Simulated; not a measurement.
# AlP monolayer under uniaxial strain along a, the zigzag direction, with the width clamped

Wanted: the shifts of the zone-centre modes of AlP monolayer with strain.

Calculated with an electronic-structure code; DFT PBE, scalar-relativistic, plane waves, PAW; PAW set soft_1.

## Step 1: The structure

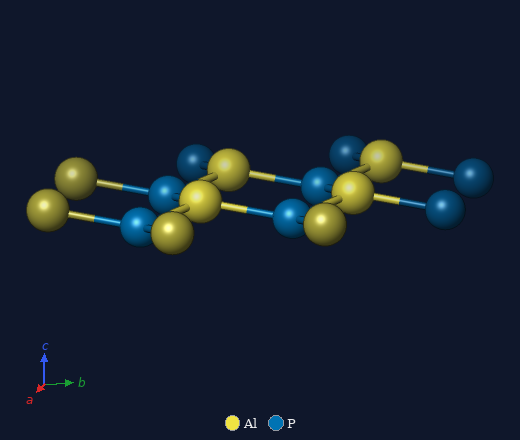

Start, viewed slightly off an axis; aluminium yellow, phosphorus blue. 2×2×1 cells are drawn. Some periodic images of atoms are drawn too.

The cell holds 2 atoms: 1 Al and 1 P. Its edges and angles: a = 3.940 Å, b = 3.940 Å, c = 24.400 Å, α = 90.0°, β = 90.0°, γ = 120.0°. Vacuum lies along c. The height across the vacuum is the one that the program set for its solve, not the one typed.

As a file:

```cif
data_structure
_symmetry_space_group_name_H-M 'P 1'
_symmetry_Int_Tables_number 1
_cell_length_a 3.9400
_cell_length_b 3.9400
_cell_length_c 24.4000
_cell_angle_alpha 90.000
_cell_angle_beta 90.000
_cell_angle_gamma 120.000
_cell_volume 328.03
loop_
_atom_site_label
_atom_site_type_symbol
_atom_site_fract_x
_atom_site_fract_y
_atom_site_fract_z
_atom_site_occupancy
Al1 Al 0.33333 0.66667 0.41598 1
P2 P 0.66667 0.33333 0.40369 1
```

## Step 2: Bringing the structure to rest

Harmonic phonons are second derivatives at a point where the forces vanish, and they are wanted at zero stress, so atoms and cell are relaxed first. The program lengthens the typed cell of 20.0 Å along the normal to 24.4 Å, as its cut-off of the electrostatics needs, and moves no atom.

Input file input.yaml:

```yaml
crystal:
  lattice:
    - [3.94, 0.0, 0.0]
    - [-1.97, 3.41214, 0.0]
    - [0.0, 0.0, 20.0]
  atoms:
    - { symbol: Al, position: [0.333333, 0.666667, 0.5075] }
    - { symbol: P, position: [0.666667, 0.333333, 0.4925] }
  periodic: [true, true, false]
kpoints:
  mp_grid: { grid: [9, 9, 1] }
hamiltonian:
  xc: pbe
  pseudopotentials: { kind: paw, paw: { folder: soft_1 } }
scf:
  occupations: { method: gaussian, width: 0.02 }
output:
  forces: true
  stress: true
  eigenvalues: true
  write_density: true
  write_potential: true
  elf: true
  volumetric_format: npy
relax:
  adjacent_minimum: "off"
  f_tol: 0.005
  max_steps: 80
  cell: { stress_2d_tol: 0.02 }
```

Started as:

```console
$ dft run input.yaml --threads 4 --pin off --max-ram 16384MiB --backend cpu --events-out ev --progress --plain --runs-dir out
```

Numbers of over 12 decimals in the logs are rounded to 6 here.

What it wrote:

```text
Warning: crystal.periodic: the lattice vector that does not repeat stood 0.000° off the slab's normal, 20.000 Å along it as the deck builds it. The run solves the slab on a vector along the normal, 24.400 Å long, with every atom where it was (on the deck's vector they left 19.70 Å outside them, and the widest stretch free of ions among them is 0.30 Å). A fractional position that the run reports is one of the run's ce [...]
Warning: the atoms were moved onto the symmetric positions of the space group found under crystal.symmetry.tolerance 1.0e-5 (fractional; no operation is sought that the atoms, as they stand in a round, miss by more than twice it, and no atom is moved by as much as it), and the run uses the moved positions. Before a round's move an operation carried an atom to 3.94e-6 Å from where it should land, the largest such dist [...]
crystal.periodic: the lattice vector that does not repeat stood 0.000° off the slab's normal, 20.000 Å along it as the deck builds it. The run solves the slab on a vector along the normal, 24.400 Å long, with every atom where it was (on the deck's vector they left 19.70 Å outside them, and the widest stretch free of ions among them is 0.30 Å). A fractional position that the run reports is one of the run's cell, which [...]
Engine: dft, aarch64-unknown-linux-gnu
Pseudopotentials: kind: paw
Pseudopotential: Al, paw, valence charge 3, recommended cutoff 420 eV (normal), soft_1/Al.paw
Pseudopotential: P, paw, valence charge 5, recommended cutoff 420 eV (normal), soft_1/P.paw
Functional definition: PBE
  parameter kappa = 0.804
  parameter beta = 0.066725
  exchange = pbe_x(kappa = kappa, mu = beta*pi^2/3)
  correlation = pbe_c(beta = beta)
Crystal: 2 atoms, lattice volume = 328.029 Å³
Basis set: ecut = 420 eV, 6513 PW (Γ), exchange–correlation on 54×54×360 points (8 copies of the dense FFT grid, shifted against one another)
Bands: 8, of which v1, the nominal top of the filled ones, is band 4 counted from 1 (3 counted from 0)
Symmetry: 6 space group operations
Space group: P3m1 (ITA 156), of the structure as read, at distance tolerance 6.9e-5 Å
k-points: 12 of 81 (time reversal used)
Non-local potential: Al, projectors of the file, l = 0: 2, l = 1: 2, l = 2: 1
Non-local potential: P, projectors of the file, l = 0: 2, l = 1: 2, l = 2: 1
PAW form: soft (Blöchl's): semilocal exchange-correlation on the pseudo side does not see the compensation charge
PAW one-centre angular grid: Al, 110 points (default); XC on 64 Gauss nodes
PAW one-centre angular grid: P, 110 points (default); XC on 64 Gauss nodes
Initial density: superposition of atomic densities (neutral atoms: chi_scale 0, normalization atom)
Initial wavefunctions: pseudopotential atomic-orbital guess
Functional: x = pbe(κ = 0.804, μ = 0.219515), c = pbe(β = 0.066725)
SCF iter   1: F=—  HF=-1294.063130 eV  |F-HF|=—  |Δ(HF+E_count)|=         —  Δρ=1.89e-2  dr2=2.36e0  ethr=3.10e-3  ⟨swp⟩=13.1  Hψ=1436  notcnv=0
preconditioner: auto → none  [insulator: Δε(μ)=2.750 eV  Ē_g=9.464 eV  σ=0.020 eV  W_gap=1.00  n_scr=10 (ndim 8)  ℏωp=5.8 eV  f_vac=0.745  D(μ)=0.00/eV (n_scr^D=0)  ε∞_Penn≈1.4]
SCF iter   2: F=—  HF=-1293.512735 eV  |F-HF|=—  |Δ(HF+E_count)|=   5.50e-1  Δρ=8.65e-3  dr2=6.30e-1  ethr=3.10e-3  ⟨swp⟩=4.6  Hψ=394  notcnv=0
SCF iter   3: F=—  HF=-1293.434173 eV  |F-HF|=—  |Δ(HF+E_count)|=   7.86e-2  Δρ=4.87e-3  dr2=2.54e-1  ethr=3.10e-3  ⟨swp⟩=4.5  Hψ=425  notcnv=0
SCF iter   4: F=—  HF=-1293.387615 eV  |F-HF|=—  |Δ(HF+E_count)|=   4.66e-2  Δρ=2.50e-3  dr2=3.35e-2  ethr=3.10e-3  ⟨swp⟩=2.6  Hψ=202  notcnv=0
SCF iter   5: F=—  HF=-1293.383698 eV  |F-HF|=—  |Δ(HF+E_count)|=   3.92e-3  Δρ=6.18e-4  dr2=1.60e-3  ethr=4.19e-4  ⟨swp⟩=3.8  Hψ=214  notcnv=0
SCF iter   6: F=—  HF=-1293.383650 eV  |F-HF|=—  |Δ(HF+E_count)|=   4.85e-5  Δρ=1.19e-4  dr2=9.55e-5  ethr=2.00e-5  ⟨swp⟩=3.0  Hψ=223  notcnv=0
SCF iter   7: F=—  HF=-1293.383622 eV  |F-HF|=—  |Δ(HF+E_count)|=   2.73e-5  Δρ=3.15e-5  dr2=1.16e-5  ethr=1.19e-6  ⟨swp⟩=2.4  Hψ=154  notcnv=0
SCF iter   8: F=—  HF=-1293.383622 eV  |F-HF|=—  |Δ(HF+E_count)|=   7.21e-7  Δρ=7.20e-6  dr2=4.05e-7  ethr=1.44e-7  ⟨swp⟩=3.0  Hψ=158  notcnv=0
SCF iter   9: F=-1293.383621 eV  HF=-1293.383621 eV  |F-HF|=5.64e-8  |Δ(HF+E_count)|=   3.37e-8  Δρ=2.35e-6  dr2=6.66e-8  ethr=1.25e-9  ⟨swp⟩=17.4  Hψ=1062  notcnv=0
SCF 1 converged in 9 iterations: F = -1293.383621 eV  dr2 = 6.66e-8
  greatest PAW one-centre occupation: 0.775 electrons in one spin orbital (limit 2), on the P atom at site 1 (counted from 0), in its partial waves of l = 0
relax step   1: F+E_penalty+E_count = -1293.38362144 eV  Δ(F+E_penalty+E_count) = +0.000e0 eV  max|allowed force component| = 1.408e-1 eV/Å  Δτ_max = 0.0000 Å  P = -0.496 N/m  Ω = 328.029 Å³  fix = [c, alpha, beta]  reactions: c -0.000 N/m  (9 SCF iters, dr2 threshold 1.00e-7 eV, accepted)
Crystal: 2 atoms, lattice volume = 326.904 Å³
Initial density: handed on by an earlier stage of this run
Initial wavefunctions: those handed on with the density
iter 1 solved again at ethr=8.53e-6 eV; its pass at ethr=3.10e-3 eV (dr2=6.83e-4 eV) is discarded
SCF iter   1: F=—  HF=-1293.388403 eV  |F-HF|=—  |Δ(HF+E_count)|=         —  Δρ=2.38e-4  dr2=6.46e-4  ethr=8.53e-6  ⟨swp⟩=3.6  Hψ=1161  notcnv=0
preconditioner: auto → none  [insulator: Δε(μ)=2.360 eV  Ē_g=8.767 eV  σ=0.020 eV  W_gap=1.00  n_scr=10 (ndim 8)  ℏωp=5.8 eV  f_vac=0.770  D(μ)=0.00/eV (n_scr^D=0)  ε∞_Penn≈1.4]
SCF iter   2: F=—  HF=-1293.388356 eV  |F-HF|=—  |Δ(HF+E_count)|=   4.63e-5  Δρ=1.52e-4  dr2=4.66e-4  ethr=8.07e-6  ⟨swp⟩=2.9  Hψ=197  notcnv=0
SCF iter   3: F=—  HF=-1293.388269 eV  |F-HF|=—  |Δ(HF+E_count)|=   8.71e-5  Δρ=7.50e-5  dr2=3.56e-5  ethr=5.83e-6  ⟨swp⟩=2.3  Hψ=130  notcnv=0
SCF iter   4: F=—  HF=-1293.388230 eV  |F-HF|=—  |Δ(HF+E_count)|=   3.90e-5  Δρ=3.29e-5  dr2=2.92e-6  ethr=4.46e-7  ⟨swp⟩=2.4  Hψ=149  notcnv=0
SCF iter   5: F=-1293.388232 eV  HF=-1293.388232 eV  |F-HF|=7.44e-8  |Δ(HF+E_count)|=   1.67e-6  Δρ=6.18e-6  dr2=1.25e-7  ethr=2.50e-9  ⟨swp⟩=15.7  Hψ=1128  notcnv=0
SCF 2 converged in 5 iterations: F = -1293.388232 eV  dr2 = 1.25e-7
  greatest PAW one-centre occupation: 0.774 electrons in one spin orbital (limit 2), on the P atom at site 1 (counted from 0), in its partial waves of l = 0
relax step   2: F+E_penalty+E_count = -1293.38823201 eV  Δ(F+E_penalty+E_count) = -4.611e-3 eV  max|allowed force component| = 1.041e-1 eV/Å  Δτ_max = 0.0145 Å  P = -0.238 N/m  Ω = 326.904 Å³  energy of the carried Pulay correction = +1.158e-5 eV  fix = [c, alpha, beta]  reactions: c -0.000 N/m  (5 SCF iters, dr2 threshold 2.00e-7 eV, accepted)
Crystal: 2 atoms, lattice volume = 327.140 Å³
iter 1 solved again at ethr=1.00e-4 eV; its pass at ethr=3.10e-3 eV (dr2=8.03e-3 eV) is discarded
SCF iter   1: F=—  HF=-1293.396621 eV  |F-HF|=—  |Δ(HF+E_count)|=         —  Δρ=6.53e-4  dr2=8.03e-3  ethr=1.00e-4  ⟨swp⟩=2.2  Hψ=1254  notcnv=0
preconditioner: auto → none  [insulator: Δε(μ)=2.351 eV  Ē_g=8.814 eV  σ=0.020 eV  W_gap=1.00  n_scr=10 (ndim 8)  ℏωp=5.8 eV  f_vac=0.771  D(μ)=0.00/eV (n_scr^D=0)  ε∞_Penn≈1.4]
SCF iter   2: F=—  HF=-1293.396809 eV  |F-HF|=—  |Δ(HF+E_count)|=   1.88e-4  Δρ=5.65e-4  dr2=7.41e-3  ethr=1.00e-4  ⟨swp⟩=3.8  Hψ=232  notcnv=0
SCF iter   3: F=—  HF=-1293.395223 eV  |F-HF|=—  |Δ(HF+E_count)|=   1.59e-3  Δρ=2.47e-4  dr2=2.23e-4  ethr=9.26e-5  ⟨swp⟩=2.9  Hψ=192  notcnv=0
SCF iter   4: F=—  HF=-1293.395310 eV  |F-HF|=—  |Δ(HF+E_count)|=   8.69e-5  Δρ=7.00e-5  dr2=1.75e-5  ethr=2.79e-6  ⟨swp⟩=3.2  Hψ=199  notcnv=0
SCF iter   5: F=—  HF=-1293.395271 eV  |F-HF|=—  |Δ(HF+E_count)|=   3.91e-5  Δρ=2.56e-5  dr2=1.93e-6  ethr=2.19e-7  ⟨swp⟩=2.8  Hψ=156  notcnv=0
SCF iter   6: F=—  HF=-1293.395272 eV  |F-HF|=—  |Δ(HF+E_count)|=   9.37e-7  Δρ=6.09e-6  dr2=2.57e-7  ethr=2.41e-8  ⟨swp⟩=3.0  Hψ=168  notcnv=0
SCF iter   7: F=-1293.395272 eV  HF=-1293.395272 eV  |F-HF|=2.26e-9  |Δ(HF+E_count)|=   5.36e-8  Δρ=1.15e-6  dr2=6.12e-9  ethr=2.50e-9  ⟨swp⟩=16.2  Hψ=981  notcnv=0
SCF 3 converged in 7 iterations: F = -1293.395272 eV  dr2 = 6.12e-9
  greatest PAW one-centre occupation: 0.771 electrons in one spin orbital (limit 2), on the P atom at site 1 (counted from 0), in its partial waves of l = 0
relax step   3: F+E_penalty+E_count = -1293.39527154 eV  Δ(F+E_penalty+E_count) = -7.040e-3 eV  max|allowed force component| = 3.879e-2 eV/Å  Δτ_max = 0.0526 Å  P = -0.029 N/m  Ω = 327.140 Å³  energy of the carried Pulay correction = +9.147e-6 eV  fix = [c, alpha, beta]  reactions: c -0.000 N/m  (7 SCF iters, dr2 threshold 2.00e-7 eV, accepted)
[...]
relax step   4: F+E_penalty+E_count = -1293.39779472 eV  Δ(F+E_penalty+E_count) = -2.523e-3 eV  max|allowed force component| = 7.042e-3 eV/Å  Δτ_max = 0.0617 Å  P = -0.016 N/m  Ω = 327.923 Å³  energy of the carried Pulay correction = +1.097e-6 eV  fix = [c, alpha, beta]  reactions: c -0.000 N/m  (8 SCF iters, dr2 threshold 9.41e-8 eV, accepted)
[...]
relax step   5: F+E_penalty+E_count = -1293.39793305 eV  Δ(F+E_penalty+E_count) = -1.383e-4 eV  max|allowed force component| = 1.681e-3 eV/Å  Δτ_max = 0.0159 Å  P = +0.000 N/m  Ω = 327.882 Å³  energy of the carried Pulay correction = +1.519e-6 eV  fix = [c, alpha, beta]  reactions: c +0.000 N/m  (7 SCF iters, dr2 threshold 3.10e-9 eV, accepted)
[...]
relax step   6: F+E_penalty+E_count = -1293.39794154 eV  Δ(F+E_penalty+E_count) = -8.490e-6 eV  max|allowed force component| = 5.981e-5 eV/Å  Δτ_max = 0.0051 Å  P = -0.003 N/m  Ω = 327.908 Å³  energy of the carried Pulay correction = +1.251e-6 eV  fix = [c, alpha, beta]  reactions: c -0.000 N/m  (8 SCF iters, accepted)
Initial wavefunctions: pseudopotential atomic-orbital guess (no wavefunctions were taken with the density)
iter 1 solved again at ethr=4.37e-7 eV; its pass at ethr=3.10e-3 eV (dr2=3.49e-5 eV) is discarded
SCF iter   1: F=—  HF=-1293.397979 eV  |F-HF|=—  |Δ(HF+E_count)|=         —  Δρ=1.13e-6  dr2=3.96e-9  ethr=4.37e-7  ⟨swp⟩=5.2  Hψ=1784  notcnv=0
eigensolver tolerance schedule: the retry pair's looser diagonalisation over-reported the residual by 8817.75 of it (diagonalisation noise at an unbounded share of the residual, at the tolerance the schedule requests for it); recorded, not acted on — ethr = c·dr2/N_el stays at c = 1.0e-1
SCF iter   2: F=—  HF=-1293.397941 eV  |F-HF|=—  |Δ(HF+E_count)|=   3.87e-5  Δρ=7.34e-7  dr2=2.14e-9  ethr=4.95e-11  ⟨swp⟩=5.6  Hψ=283  notcnv=0
SCF iter   3: F=—  HF=-1293.397941 eV  |F-HF|=—  |Δ(HF+E_count)|=  5.34e-10  Δρ=4.58e-7  dr2=7.45e-10  ethr=2.67e-11  ⟨swp⟩=1.0  Hψ=96  notcnv=0
SCF iter   4: F=—  HF=-1293.397941 eV  |F-HF|=—  |Δ(HF+E_count)|=  1.18e-10  Δρ=2.64e-7  dr2=2.03e-10  ethr=9.32e-12  ⟨swp⟩=2.0  Hψ=137  notcnv=0
SCF iter   5: F=—  HF=-1293.397941 eV  |F-HF|=—  |Δ(HF+E_count)|=  3.41e-12  Δρ=2.40e-7  dr2=1.78e-10  ethr=2.54e-12  ⟨swp⟩=1.4  Hψ=107  notcnv=0
SCF iter   6: F=—  HF=-1293.397941 eV  |F-HF|=—  |Δ(HF+E_count)|=  2.71e-11  Δρ=1.59e-7  dr2=8.21e-11  ethr=2.22e-12  ⟨swp⟩=1.8  Hψ=116  notcnv=0
SCF iter   7: F=—  HF=-1293.397941 eV  |F-HF|=—  |Δ(HF+E_count)|=  2.43e-11  Δρ=7.16e-8  dr2=1.45e-11  ethr=1.03e-12  ⟨swp⟩=2.3  Hψ=142  notcnv=0
SCF iter   8: F=—  HF=-1293.397941 eV  |F-HF|=—  |Δ(HF+E_count)|=  2.23e-11  Δρ=4.51e-8  dr2=5.99e-12  ethr=1.00e-12  ⟨swp⟩=1.0  Hψ=96  notcnv=0
SCF iter   9: F=-1293.397941 eV  HF=-1293.397941 eV  |F-HF|=2.05e-12  |Δ(HF+E_count)|=    0.00e0  Δρ=2.21e-8  dr2=1.37e-12  ethr=1.00e-12  ⟨swp⟩=8.6  Hψ=502  notcnv=0
SCF 7 converged in 9 iterations: F = -1293.397941 eV  dr2 = 1.37e-12
relax step   7: F+E_penalty+E_count = -1293.39794051 eV  Δ(F+E_penalty+E_count) = +1.028e-6 eV  max|allowed force component| = 5.954e-5 eV/Å  Δτ_max = 0.0000 Å  P = -0.003 N/m  Ω = 327.908 Å³  fix = [c, alpha, beta]  reactions: c -0.000 N/m  stress off target by 3.41e-3 N/m on what of the cell is left free  SCF on the basis re-selected at this cell (its energy is not comparable with the rows above)  (9 SCF iters)
basis re-selected at this cell: Δ(F+E_penalty+E_count) = +1.028e-6 eV, ΔP = -0.000 N/m vs the last step (what re-selecting the basis moved, of the pressure what is left beyond the Pulay correction that the steps carried, after the strain that the cell walked since its last selection, with what the two solves' SCF thresholds leave and, on support functions, any second-order correction that the steps lacked; it is no m [...]
SCF converged after 9 iterations
Free energy (F): -1293.397941 eV
Harris-Foulkes:  -1293.397941 eV  (|F-HF|=2.05e-12)
Internal energy: -1293.397941 eV  (E = F + TS)
E sigma→0 (E₀):  -1293.397941 eV
Fermi energy:    -4.191773 eV
--- Per-component energies (eV) ---
  E_band       = -76.275626
  E_kinetic    = 89.750921
  E_local      = -2403.991533  (includes V_loc(G=0)·N_el)
  E_nonlocal   = 42.696081
  E_hartree    = 1147.460197
  E_xc         = -109.352327
  E_vxc        = -88.366622  (∫ρ·V_xc dr)
  E_paw        = -1027.733768  (= ΣΔE_a)
  E_vpaw       = -11.284856  (= ΣTr[D̂ρ^β])
  E_aug_tail   = -0.000002  (compensation charges beyond the density's cutoff)
  E_ewald      = 967.772492
  E_smearing   = -0.000000  (= −TS)
  E_closure    = -0.000000  (closes the sum)
  Σ components = -1293.397941   (vs F -1293.397941, Δ=0.00e0)
--- Forces (eV/Å), atoms counted from 1 ---
  atom   1  Al    -0.00000000     0.00000000    -0.00005953
  atom   2  P      0.00000000    -0.00000000     0.00005956
  max |Σ_I F_I| component: 2.62e-8 eV/Å
--- 2D stress c σ (N/m, compression-positive) ---
       -0.003414       0.000000      -0.000000
        0.000000      -0.003414      -0.000000
       -0.000000      -0.000000      -0.000000
  P = ½ c Tr σ = -0.0034 N/m
--- Band table (eV; the first three rows and the last of 12) ---
  k-point 0: bands = ["-15.9338", "-7.2351", "-6.3046", "-6.3046", "-3.0327", "-0.9341", "-0.8066", "-0.8066"]
  k-point 1: bands = ["-15.8245", "-7.1142", "-7.0700", "-6.4577", "-2.4786", "-1.0038 (-1.0038°)", "-0.5936", "-0.3826"]
  k-point 2: bands = ["-15.5146", "-8.4350", "-6.7886", "-6.7643", "-2.3328", "-0.7638 (-0.7638°)", "-0.5320", "0.4997"]
  k-point 11: bands = ["-14.4250", "-10.4062", "-8.8342", "-5.3509", "-2.6973", "0.0503", "0.5105", "0.9617"]
  ° read free of the cell's end (the report's vacuum.weakly_bound_levels)
--- Relaxed structure (6 steps of the walk, 6 accepted, 1 SCFs on fresh bases) ---
  F+E_penalty+E_count = -1293.39794051 eV   max|allowed force component| = 5.954e-5 eV/Å   (the final SCF, on the basis selected at the relaxed cell)
  cell:  # Å, volume = 327.9076 Å³
    - [3.939268, 0, 0]
    - [-1.969634, 3.411506, 0]
    - [0, 0, 24.4]
  atoms:
    - { symbol: Al, position: [0.333333, 0.666667, 0.409844] }
    - { symbol: P, position: [0.666667, 0.333333, 0.409828] }
```

Run time: 8.7 s. Hardware: 4 threads of Arm Neoverse V2, shared host; peak memory 0.51 GiB.

The steps of the relaxation:

| step | energy less that of the first step (eV) | largest force component (eV/Å) | volume (Å³) |
| --- | --- | --- | --- |
| 1 | 0.0000 | 0.1408 | 328.03 |
| 2 | -0.0046 | 0.1041 | 326.90 |
| 3 | -0.0117 | 0.0388 | 327.14 |
| 4 | -0.0142 | 0.0070 | 327.92 |
| 5 | -0.0143 | 0.0017 | 327.88 |
| 6 | -0.0143 | 0.0001 | 327.91 |
| 7* | -0.0143 | 0.0001 | 327.91 |

Relaxation steps marked * repeat the geometry before them on a plane-wave basis chosen anew for their cell, so energy and pressure can jump there.

The run keeps the 6 symmetry operations that it works with, so distortions that break them were not tested.

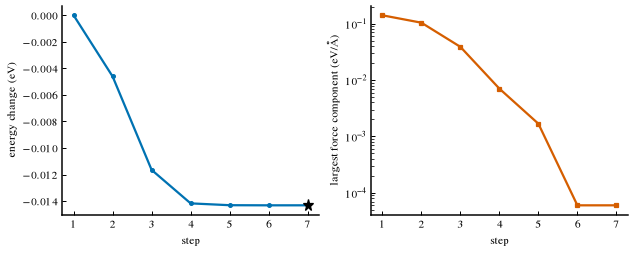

Energy and largest force along the relaxation. Stars mark steps on a basis chosen anew.

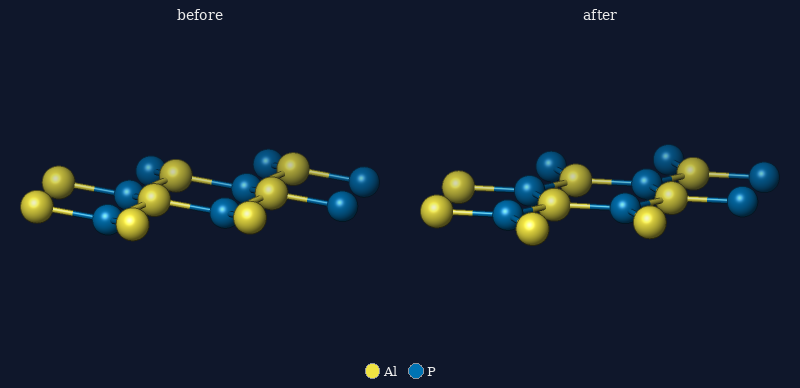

The structure before and after the relaxation, drawn at the same scale.

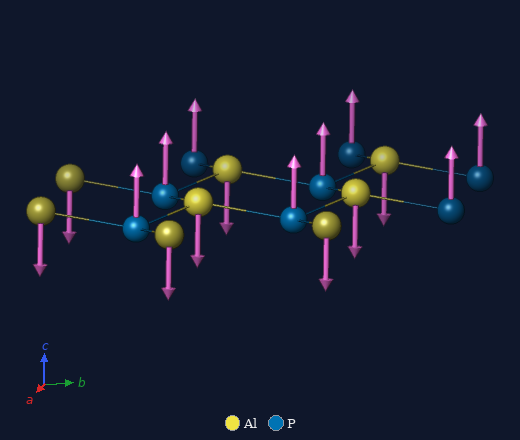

Displacements in the relaxation, exaggerated, measured against the changing cell; the longest in the cell stands for 0.15 Å. 2×2×1 cells are drawn. Some periodic images of atoms are drawn too.

| cell as run | before | after | change |
| --- | --- | --- | --- |
| a (Å) | 3.940 | 3.939 | -0.0 % |
| b (Å) | 3.940 | 3.939 | -0.0 % |

The atoms that moved most (Å, along periodic axes as changes of fractional coordinates times the final cell, across vacuum about the mean position):

| atom | dx | dy | dz | length |
| --- | --- | --- | --- | --- |
| Al1 | 0.000 | 0.000 | -0.150 | 0.150 |
| P2 | 0.000 | 0.000 | 0.150 | 0.150 |

Final coordinates:

```xyz
2
Lattice="3.9393 0.0000 0.0000 -1.9696 3.4115 0.0000 0.0000 0.0000 24.4000" Properties=species:S:1:pos:R:3
Al    0.0000    2.2743   10.0002
P     1.9696    1.1372    9.9998
```

This step gave:

* gap on the k-mesh: 2.318 eV
* area per atom: 6.719 Å²

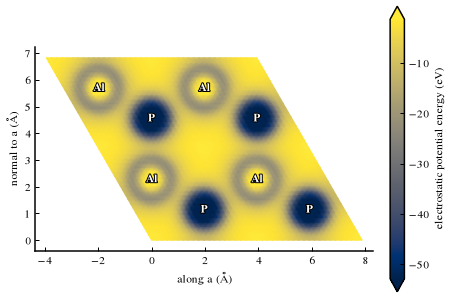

Electrostatic potential energy in the ab plane at fractional z = 0.410, with atoms of Al and P within 0.2 Å of it. With pseudopotentials it is smooth inside the atoms' cores, unlike the true potential.

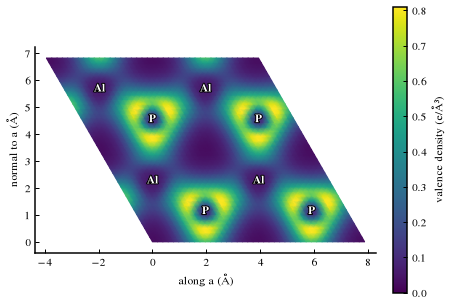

Valence density in the ab plane at fractional z = 0.410, with atoms of Al and P within 0.2 Å of it. It is the smooth field of the valence electrons, not physical close to the nuclei.

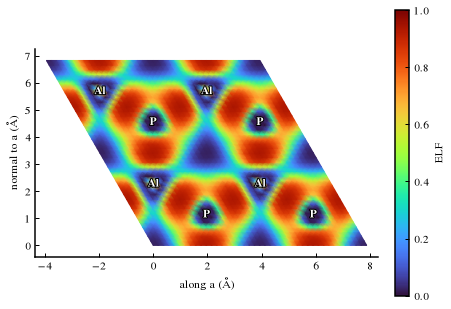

ELF in the ab plane at fractional z = 0.410, with atoms of Al and P within 0.2 Å of it. It is the smooth field of the valence electrons, not physical close to the nuclei.

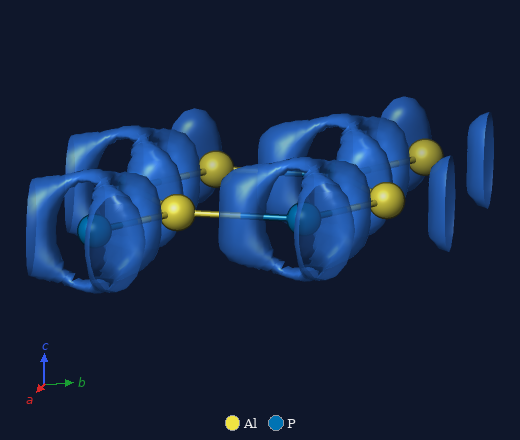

Surface of ELF = 0.85. 2×2×1 cells are drawn.

The relaxation ends with a largest force component of 6.0e-5 eV/Å.

(Part 1 of 2 ends here.)

[Logs are printed without paths, hosts, clocks, repeated set-up lines and the standing remarks that a program may print on its own settings, such as how far it seeks lower states.]

[Hosts, paths, dates, database ids (printed as entryN), source tags and the programs' standing remarks are cut or masked in the printed files.]
